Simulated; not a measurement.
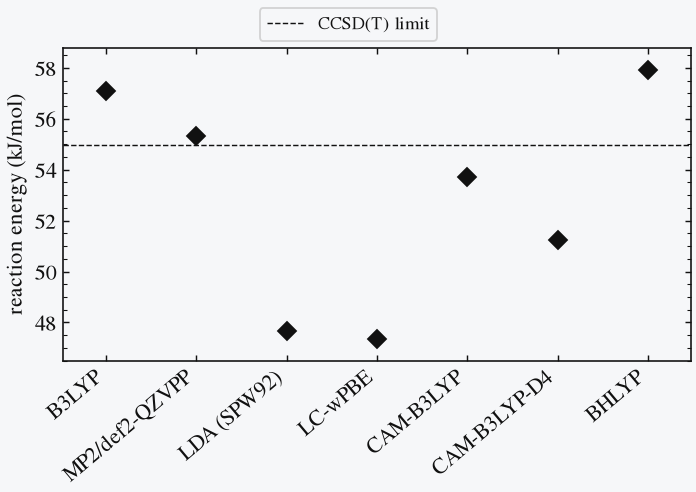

Electronic reaction energy of GaH₃Se ([GaH2][SeH]) + SiH₃OF (O[SiH2]F) → SiH₃SeOF (O[SiH](F)[SeH]) + GaH₃ ([GaH3]) (SMILES in brackets) at several levels (functionals in def2-TZVPP unless a basis is named), isolated molecules at PBE0-D4 triple-zeta geometries, minima by their frequencies, no zero-point or thermal terms. The line is frozen-core CCSD(T) at the basis limit (MP2 extrapolated from triple and quadruple zeta, plus CCSD(T) less MP2 in a smaller set). No dispersion term is added to B3LYP, LC-wPBE, CAM-B3LYP and BHLYP. The distance of MP2/def2-QZVPP to the limit includes basis error.

Which level comes closest to the line (CCSD(T) limit), and which misses most?

Closest MP2/def2-QZVPP (55.3 kJ/mol), against 55.0 kJ/mol; farthest LC-wPBE (47.3 kJ/mol).

What do zero-point energy and temperature add?

Zero-point change −6.3 kJ/mol; at 298.15 K and 1 bar the CCSD(T) limit plus thermal terms gives an enthalpy of reaction of 50.5 and a free energy of 55.6 kJ/mol (harmonic PBE0-D4 modes, ideal gas).

Note: no scalar relativity up to krypton; outer-core shells are correlated without core-valence functions, which makes the correlated values less sure.
